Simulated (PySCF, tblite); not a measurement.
# C₅H₅NO: vibronic structure

Aim: compute the vibronic structure of C₅H₅NO (`C#C/C(C=O)=C\N`).

Computed with tblite 0.8.0 and PySCF 2.14.0 and routines of our own; the level stands in each step. Atoms count from 0.

## 1. The system as given

12 atoms, charge 0, multiplicity 1; geometry from: force field or distance geometry start.

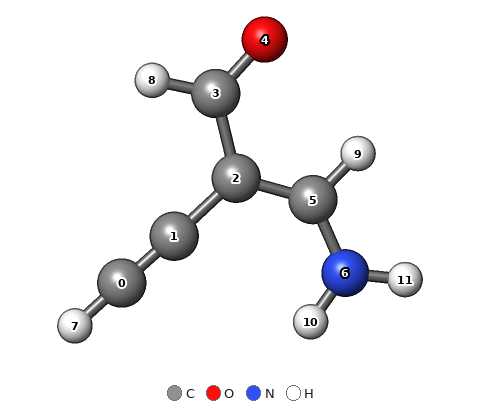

The starting geometry (carbon grey, oxygen red, nitrogen blue, hydrogen white).

## 2. Optimising the geometry with GFN2-xTB

The job: settings as JSON, then the geometry in Å.

```
{"job": {"kind": "relax", "xc": "GFN2-xTB", "basis": "xTB"}, "charge": 0, "multiplicity": 1}
C     -0.480500     2.432700     0.361800
C     -0.053600     1.328800     0.237500
C      0.488000     0.003900     0.115000
C      1.928900    -0.214600     0.355400
O      2.483100    -1.313700     0.283100
C     -0.288900    -1.042800    -0.239200
N     -1.619800    -1.076500    -0.518600
H     -0.876200     3.425400     0.468600
H      2.500300     0.679300     0.646600
H      0.167300    -2.030700    -0.321700
H     -2.178700    -0.233900    -0.473100
H     -2.068700    -1.958600    -0.764800
```

Run with:

```bash
OMP_NUM_THREADS=1 python excited_run.py task.json out
```

One launch serves the whole session: the jobs run in the order shown.

What it wrote:

```text
step      E/eV     max force
  0    -547.63968    2.015
  1    -547.58070    4.829
  2    -547.70006    0.817
  3    -547.70526    0.989
  4    -547.71715    0.248
  5    -547.72416    0.227
  6    -547.72973    0.306
  7    -547.73269    0.159
  8    -547.73497    0.136
  9    -547.73675    0.170
 10    -547.73790    0.111
 11    -547.73882    0.096
 12    -547.73988    0.145
 13    -547.74087    0.159
 14    -547.74152    0.096
 15    -547.74191    0.067
 16    -547.74230    0.085
 17    -547.74275    0.100
 18    -547.74312    0.079
 19    -547.74338    0.049
 20    -547.74362    0.064
 21    -547.74394    0.073
 22    -547.74436    0.078
 23    -547.74476    0.048
 24    -547.74502    0.044
 25    -547.74518    0.038
 26    -547.74529    0.037
 27    -547.74535    0.020
 28    -547.74538    0.017
 29    -547.74542    0.023
 30    -547.74546    0.026
 31    -547.74550    0.018
 32    -547.74553    0.015
 33    -547.74557    0.019
 34    -547.74562    0.037
 35    -547.74572    0.050
 36    -547.74586    0.051
 37    -547.74598    0.034
 38    -547.74606    0.022
 39    -547.74611    0.020
 40    -547.74615    0.021
 41    -547.74618    0.018
 42    -547.74620    0.016
 43    -547.74622    0.013
 44    -547.74623    0.008
```

Step by step: (not every step is listed) (the energy doesn't fall at every step)

| step | energy from step 0 (eV) | largest force (eV/Å) |
| --- | --- | --- |
| 0 | 0.0000 | 2.0150 |
| 1 | 0.0590 | 4.8295 |
| 2 | -0.0604 | 0.8172 |
| 3 | -0.0656 | 0.9895 |
| 4 | -0.0775 | 0.2477 |
| 5 | -0.0845 | 0.2271 |
| 6 | -0.0901 | 0.3063 |
| 7 | -0.0930 | 0.1591 |
| 8 | -0.0953 | 0.1361 |
| 11 | -0.0991 | 0.0959 |
| 14 | -0.1018 | 0.0960 |
| 17 | -0.1031 | 0.1000 |
| 20 | -0.1039 | 0.0638 |
| 23 | -0.1051 | 0.0484 |
| 26 | -0.1056 | 0.0374 |
| 29 | -0.1057 | 0.0230 |
| 32 | -0.1059 | 0.0154 |
| 35 | -0.1060 | 0.0502 |
| 38 | -0.1064 | 0.0216 |
| 39 | -0.1064 | 0.0202 |
| 40 | -0.1065 | 0.0212 |
| 41 | -0.1065 | 0.0181 |
| 42 | -0.1065 | 0.0159 |
| 43 | -0.1065 | 0.0127 |
| 44 | -0.1065 | 0.0077 |

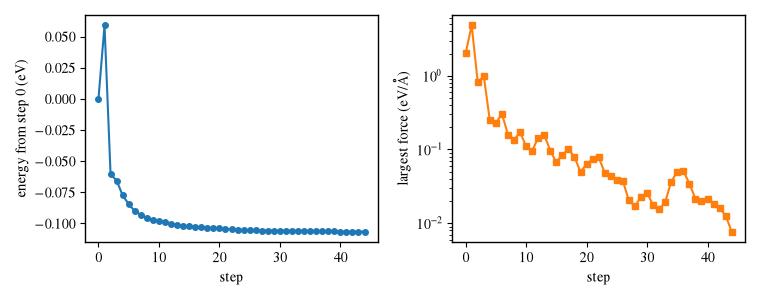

Energy and largest force along the relaxation.

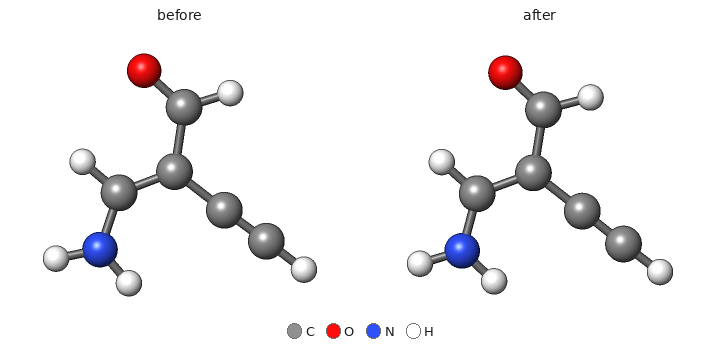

The geometry before (left) and after (right).

Distances of close pairs at the start and the end, largest changes first:

| bond | before (Å) | after (Å) | change (Å) |
| --- | --- | --- | --- |
| C2–C3 | 1.477 | 1.450 | -0.027 |
| C0–H7 | 1.074 | 1.049 | -0.025 |
| C1–C2 | 1.437 | 1.415 | -0.022 |
| C3–O4 | 1.233 | 1.213 | -0.021 |
| C5–N6 | 1.360 | 1.342 | -0.019 |
| N6–H11 | 1.020 | 1.003 | -0.017 |
| C2–C5 | 1.351 | 1.364 | +0.013 |
| C0–C1 | 1.190 | 1.201 | +0.011 |

The end geometry stands in the next job.

## 3. Harmonic vibrations with GFN2-xTB

The job: settings as JSON, then the geometry in Å.

```
{"job": {"kind": "ir", "xc": "GFN2-xTB", "basis": "xTB"}, "charge": 0, "multiplicity": 1}
C     -0.517674     2.378596     0.342993
C     -0.046965     1.278565     0.236253
C      0.494241    -0.022291     0.108039
C      1.908104    -0.222356     0.359532
O      2.489077    -1.283846     0.282618
C     -0.279554    -1.088822    -0.244213
N     -1.595372    -1.033865    -0.500853
H     -0.910910     3.345853     0.441469
H      2.446923     0.702959     0.640273
H      0.197165    -2.056579    -0.324007
H     -2.067820    -0.147506    -0.433684
H     -2.116017    -1.851392    -0.757929
```

What it wrote:

```text
mode    cm-1     km/mol
  1     117.0      2.46
  2     139.6      2.24
  3     150.4    197.48
  4     180.6      4.06
  5     234.1     51.20
  6     255.0      6.94
  7     359.0      3.63
  8     440.4      0.14
  9     500.0      1.57
 10     561.1     33.89
 11     608.1      7.88
 12     644.7      8.36
 13     679.1     37.57
 14     832.9     47.54
 15     896.7     16.13
 16     922.4      0.14
 17    1023.5      9.86
 18    1220.3    104.63
 19    1282.2      3.55
 20    1315.0      8.96
 21    1389.8     44.40
 22    1458.4     34.98
 23    1606.7    848.73
 24    1719.9    347.18
 25    2255.6     18.12
 26    2769.9    133.31
 27    3075.0      5.04
 28    3397.2      4.99
 29    3468.4     45.04
 30    3550.6     23.43
```

Which atoms move in the most intense modes:

| cm⁻¹ | km/mol | atoms |
| --- | --- | --- |
| 150 | 197.5 | H11 52 %, N6 30 %, C5 10 % |
| 234 | 51.2 | H8 20 %, C5 16 %, H10 14 %, C3 13 % |
| 833 | 47.5 | C3 36 %, C5 17 % |
| 1220 | 104.6 | C2 40 %, H9 24 % |
| 1607 | 848.7 | C5 49 %, C2 26 % |
| 1720 | 347.2 | C3 54 %, O4 32 % |
| 2770 | 133.3 | H8 94 % |
| 3468 | 45.0 | H10 76 %, H11 20 % |

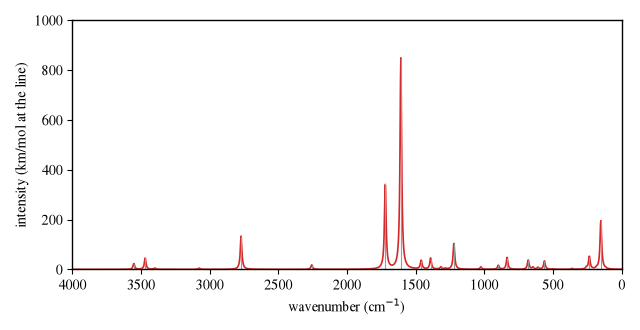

The infrared spectrum from these modes, unscaled. Lines are broadened to a width of 14 cm⁻¹ (Lorentzian).

## 4. Vibronic structure: TDDFT CAM-B3LYP/6-31G*

The job, as its differences from that of step 3:

```diff
@@ -1,2 +1,2 @@
-{"job": {"kind": "ir", "xc": "GFN2-xTB", "basis": "xTB"}, "charge": 0, "multiplicity": 1}
+{"job": {"kind": "vib", "xc": "CAM-B3LYP", "basis": "6-31G*", "tda": false}, "charge": 0, "multiplicity": 1}
 C     -0.517674     2.378596     0.342993
```

With the program's defaults for keys left out, this is: TDDFT CAM-B3LYP/6-31G* vertical-gradient vibronic structure (displaced harmonic oscillators, Condon), gas phase.

What it wrote:

```text
final grid: 48560 points
cycle   1  E = -323.0825931205  dE =  1.434e+00  |g| = 8.561e-01  |ddm| = 3.989e+00
cycle   2  E = -322.8209454221  dE =  2.616e-01  |g| = 1.472e+00  |ddm| = 2.844e+00
cycle   3  E = -323.2497703736  dE = -4.288e-01  |g| = 1.049e-01  |ddm| = 1.953e+00
cycle   4  E = -323.2519038553  dE = -2.133e-03  |g| = 6.869e-02  |ddm| = 1.974e-01
cycle   5  E = -323.2529729544  dE = -1.069e-03  |g| = 2.613e-02  |ddm| = 8.227e-02
cycle   6  E = -323.2531387493  dE = -1.658e-04  |g| = 6.310e-03  |ddm| = 3.069e-02
cycle   7  E = -323.2531521700  dE = -1.342e-05  |g| = 3.038e-03  |ddm| = 1.287e-02
cycle   8  E = -323.2531552698  dE = -3.100e-06  |g| = 8.587e-04  |ddm| = 6.012e-03
cycle   9  E = -323.2531555427  dE = -2.730e-07  |g| = 2.592e-04  |ddm| = 2.546e-03
cycle  10  E = -323.2531555588  dE = -1.608e-08  |g| = 1.269e-04  |ddm| = 3.449e-04
cycle  11  E = -323.2531555629  dE = -4.033e-09  |g| = 3.233e-05  |ddm| = 1.790e-04
cycle  12  E = -323.2531555631  dE = -2.713e-10  |g| = 1.162e-05  |ddm| = 7.752e-05
converged SCF energy = -323.2531555631

Singlet excitations (eV, f): 4.193 (0.0001)  4.946 (0.2908)  5.765 (0.0000)  6.181 (0.0000)  6.344 (0.1477)  6.998 (0.0003)

State S1  4.1926 eV  f = 0.00015  H-1->L 0.83, H-1->L+1 0.13
  relaxed dipole 2.269 D, largest gradient of the excitation energy 0.1032 Eh/bohr
  mode    cm-1        S   lambda/meV  Raman
   24   1719.9    0.9697     206.8   1.000
   23   1606.7    0.1568      31.2   0.141
   20   1315.0    0.1252      20.4   0.075
    4    180.6    0.6830      15.3   0.008
    9    500.0    0.0816       5.1   0.007
   14    832.9    0.0347       3.6   0.008
   22   1458.4    0.0191       3.4   0.014
   17   1023.5    0.0230       2.9   0.008
   26   2769.9    0.0077       2.6   0.021
   21   1389.8    0.0152       2.6   0.010
   18   1220.3    0.0080       1.2   0.004
   19   1282.2    0.0073       1.2   0.004
  reorganisation energy 0.3006 eV, total S 2.229, 0-0 3.8921 eV
  absorption maximum 4.114 eV, width 0.474 eV

State S2  4.9465 eV  f = 0.29081  H->L 0.97
  relaxed dipole 6.345 D, largest gradient of the excitation energy 0.0687 Eh/bohr
  mode    cm-1        S   lambda/meV  Raman
   23   1606.7    0.4945      98.5   1.000
   14    832.9    0.4197      43.3   0.228
   25   2255.6    0.1057      29.6   0.421
   20   1315.0    0.1414      23.1   0.192
   22   1458.4    0.1225      22.1   0.204
    9    500.0    0.3528      21.9   0.069
   11    608.1    0.1690      12.7   0.049
    7    359.0    0.2669      11.9   0.027
   18   1220.3    0.0432       6.5   0.050
   21   1389.8    0.0285       4.9   0.043
   24   1719.9    0.0191       4.1   0.044
    1    117.0    0.1599       2.3   0.002
  reorganisation energy 0.2846 eV, total S 2.341, 0-0 4.6619 eV
  absorption maximum 4.860 eV, width 0.476 eV

State S5  6.3437 eV  f = 0.14766  H->L+1 0.77, H-2->L+2 0.09
  relaxed dipole 6.339 D, largest gradient of the excitation energy 0.1546 Eh/bohr
  mode    cm-1        S   lambda/meV  Raman
   25   2255.6    0.8931     249.7   1.000
   18   1220.3    0.2626      39.7   0.086
    7    359.0    0.8543      38.0   0.024
    4    180.6    1.3539      30.3   0.010
   14    832.9    0.2311      23.9   0.035
   23   1606.7    0.1113      22.2   0.063
   19   1282.2    0.1288      20.5   0.047
   21   1389.8    0.1145      19.7   0.049
    9    500.0    0.2457      15.2   0.014
   28   3397.2    0.0280      11.8   0.071
   13    679.1    0.0633       5.3   0.006
   22   1458.4    0.0275       5.0   0.013
  reorganisation energy 0.4886 eV, total S 4.470, 0-0 5.8551 eV
  absorption maximum 6.205 eV, width 0.744 eV

State T1  2.9585 eV  f = 0.00000  H->L 0.94
  relaxed dipole 5.341 D, largest gradient of the excitation energy 0.0860 Eh/bohr
  mode    cm-1        S   lambda/meV  Raman
   23   1606.7    0.6007     119.7   1.000
   20   1315.0    0.3744      61.0   0.417
   14    832.9    0.4807      49.6   0.215
    9    500.0    0.5830      36.1   0.094
   22   1458.4    0.1808      32.7   0.248
   25   2255.6    0.0547      15.3   0.179
    4    180.6    0.5828      13.0   0.012
   11    608.1    0.1119       8.4   0.027
   19   1282.2    0.0310       4.9   0.033
   24   1719.9    0.0192       4.1   0.037
    7    359.0    0.0902       4.0   0.007
   27   3075.0    0.0085       3.2   0.052
  reorganisation energy 0.3591 eV, total S 3.172, 0-0 2.5994 eV
  absorption maximum 2.807 eV, width 0.600 eV
```

It took 22 s on 1 thread of Arm Neoverse V2, shared host; peak memory 0.65 GiB.

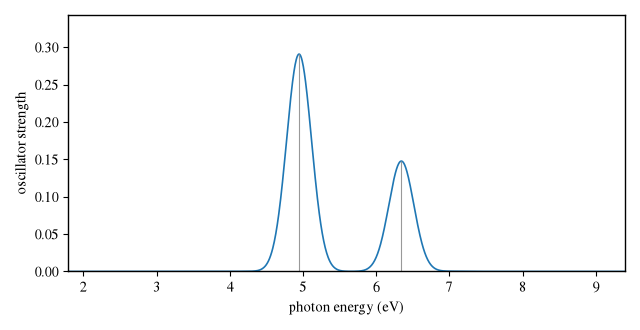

Absorption lines of the singlets. Lines are broadened to a width of 0.40 eV (Gaussian).

The fields below are evaluated on a grid from the run's orbitals.

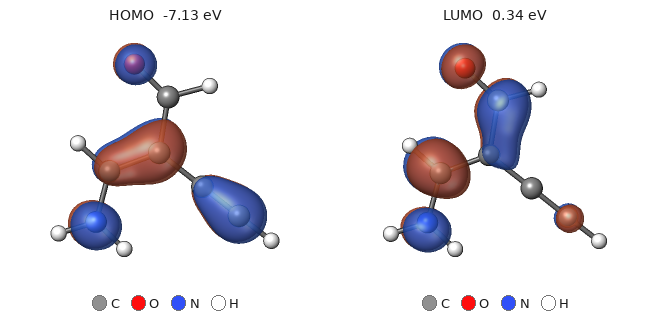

Frontier orbitals at CAM-B3LYP/6-31G*; each surface holds 70 % of the orbital's density, blue and red mark the sign.

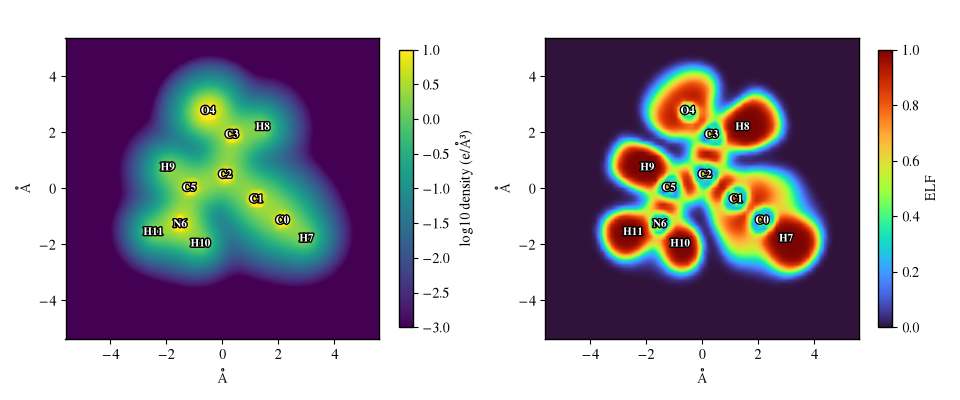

Density (left) and ELF (right) in a plane through or near 12 of the atoms.

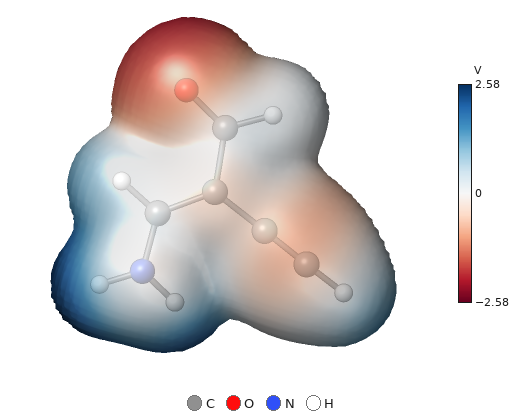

Electrostatic potential on the surface of density 0.002 e/bohr³; red is low, blue high. It runs from -1.95 V near O4 to 2.58 V near H11.

## 5. Vibronic structure: TDA HSE06/6-31G*

The job, as its differences from that of step 4:

```diff
@@ -1,2 +1,2 @@
-{"job": {"kind": "vib", "xc": "CAM-B3LYP", "basis": "6-31G*", "tda": false}, "charge": 0, "multiplicity": 1}
+{"job": {"kind": "vib", "xc": "HSE06", "basis": "6-31G*", "tda": true, "temperature": 10, "nstates": 10}, "charge": 0, "multiplicity": 1}
 C     -0.517674     2.378596     0.342993
```

Method: TDA HSE06/6-31G* vertical-gradient vibronic structure (displaced harmonic oscillators, Condon), gas phase.

What it wrote:

```text
final grid: 48560 points
cycle   1  E = -322.9158393355  dE =  1.261e+00  |g| = 8.228e-01  |ddm| = 3.986e+00
cycle   2  E = -322.2919264661  dE =  6.239e-01  |g| = 1.828e+00  |ddm| = 3.620e+00
cycle   3  E = -323.0600525543  dE = -7.681e-01  |g| = 2.191e-01  |ddm| = 2.941e+00
cycle   4  E = -323.0693217547  dE = -9.269e-03  |g| = 1.185e-01  |ddm| = 3.666e-01
cycle   5  E = -323.0715452167  dE = -2.223e-03  |g| = 7.500e-02  |ddm| = 1.588e-01
cycle   6  E = -323.0729606469  dE = -1.415e-03  |g| = 9.286e-03  |ddm| = 7.097e-02
cycle   7  E = -323.0729783466  dE = -1.770e-05  |g| = 4.385e-03  |ddm| = 1.233e-02
cycle   8  E = -323.0729830274  dE = -4.681e-06  |g| = 1.309e-03  |ddm| = 5.357e-03
cycle   9  E = -323.0729833810  dE = -3.536e-07  |g| = 4.789e-04  |ddm| = 1.875e-03
cycle  10  E = -323.0729834405  dE = -5.953e-08  |g| = 1.339e-04  |ddm| = 7.262e-04
cycle  11  E = -323.0729834436  dE = -3.021e-09  |g| = 7.978e-05  |ddm| = 1.931e-04
cycle  12  E = -323.0729834450  dE = -1.411e-09  |g| = 4.341e-06  |ddm| = 7.147e-05
cycle  13  E = -323.0729834450  dE = -4.547e-12  |g| = 2.189e-06  |ddm| = 8.281e-06
converged SCF energy = -323.0729834450

Singlet excitations (eV, f): 4.023 (0.0001)  5.114 (0.3256)  5.655 (0.0000)  5.763 (0.0001)  6.214 (0.1469)  6.225 (0.0003)  6.713 (0.1160)  6.881 (0.0007)  7.216 (0.2085)  7.339 (0.0002)

State S1  4.0229 eV  f = 0.00006  H-1->L 0.93
  relaxed dipole 1.946 D, largest gradient of the excitation energy 0.0932 Eh/bohr
  mode    cm-1        S   lambda/meV  Raman
   24   1719.9    0.8178     174.4   1.000
   23   1606.7    0.2669      53.2   0.285
   20   1315.0    0.2690      43.9   0.192
    4    180.6    1.2623      28.3   0.017
    9    500.0    0.1899      11.8   0.020
   21   1389.8    0.0520       9.0   0.042
   22   1458.4    0.0422       7.6   0.037
   18   1220.3    0.0463       7.0   0.028
   17   1023.5    0.0337       4.3   0.015
   13    679.1    0.0434       3.7   0.008
   19   1282.2    0.0218       3.5   0.015
    1    117.0    0.1581       2.3   0.001
  reorganisation energy 0.3555 eV, total S 3.266, 0-0 3.6674 eV
  absorption maximum 3.897 eV, width 0.472 eV

State S2  5.1142 eV  f = 0.32555  H->L 0.90
  relaxed dipole 7.273 D, largest gradient of the excitation energy 0.0730 Eh/bohr
  mode    cm-1        S   lambda/meV  Raman
   25   2255.6    0.1850      51.7   1.000
   23   1606.7    0.2436      48.5   0.668
   14    832.9    0.3500      36.1   0.258
   11    608.1    0.4326      32.6   0.170
   18   1220.3    0.0669      10.1   0.106
   24   1719.9    0.0358       7.6   0.112
   22   1458.4    0.0379       6.8   0.086
   21   1389.8    0.0368       6.3   0.075
   20   1315.0    0.0266       4.3   0.049
   13    679.1    0.0487       4.1   0.024
    9    500.0    0.0538       3.3   0.014
    4    180.6    0.0758       1.7   0.003
  reorganisation energy 0.2188 eV, total S 1.647, 0-0 4.8954 eV
  absorption maximum 4.895 eV, width 0.302 eV

State S9  7.2157 eV  f = 0.20849  H-1->L+2 0.68, H-3->L 0.12, H-2->L+2 0.10
  relaxed dipole 3.166 D, largest gradient of the excitation energy 0.0905 Eh/bohr
  mode    cm-1        S   lambda/meV  Raman
   11    608.1    1.9463     146.7   0.515
   25   2255.6    0.2745      76.8   1.000
   18   1220.3    0.3549      53.7   0.378
    1    117.0    2.7239      39.5   0.027
   13    679.1    0.3739      31.5   0.123
   17   1023.5    0.2025      25.7   0.152
    9    500.0    0.4134      25.6   0.074
   23   1606.7    0.1135      22.6   0.210
   24   1719.9    0.1041      22.2   0.221
   22   1458.4    0.1194      21.6   0.182
    7    359.0    0.4040      18.0   0.037
    4    180.6    0.7080      15.9   0.017
  reorganisation energy 0.5448 eV, total S 7.935, 0-0 6.6708 eV
  absorption maximum 7.131 eV, width 0.634 eV

State T1  2.8888 eV  f = 0.00000  H->L 0.96
  relaxed dipole 5.568 D, largest gradient of the excitation energy 0.0790 Eh/bohr
  mode    cm-1        S   lambda/meV  Raman
   23   1606.7    0.5202     103.6   1.000
   20   1315.0    0.3193      52.1   0.411
   14    832.9    0.4430      45.7   0.229
    9    500.0    0.5213      32.3   0.097
   22   1458.4    0.1542      27.9   0.244
   25   2255.6    0.0670      18.7   0.254
   11    608.1    0.1446      10.9   0.040
    4    180.6    0.4667      10.4   0.011
   24   1719.9    0.0241       5.1   0.053
   19   1282.2    0.0255       4.1   0.031
   21   1389.8    0.0163       2.8   0.023
   27   3075.0    0.0072       2.8   0.051
  reorganisation energy 0.3236 eV, total S 2.796, 0-0 2.5652 eV
  absorption maximum 2.765 eV, width 0.510 eV
```

Run time: 20 s. Hardware: 1 thread of Arm Neoverse V2, shared host; peak memory 0.63 GiB.

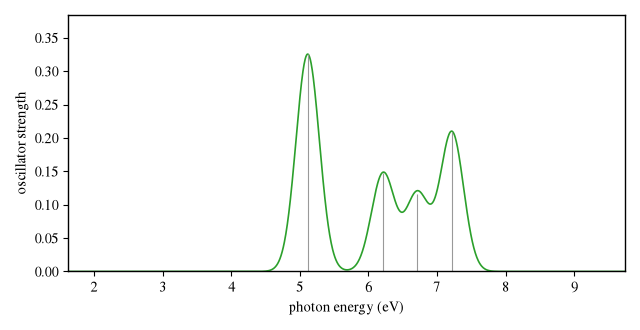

Absorption lines of the singlets. Lines are broadened to a width of 0.40 eV (Gaussian).

(Part 1 of 2 ends here.)
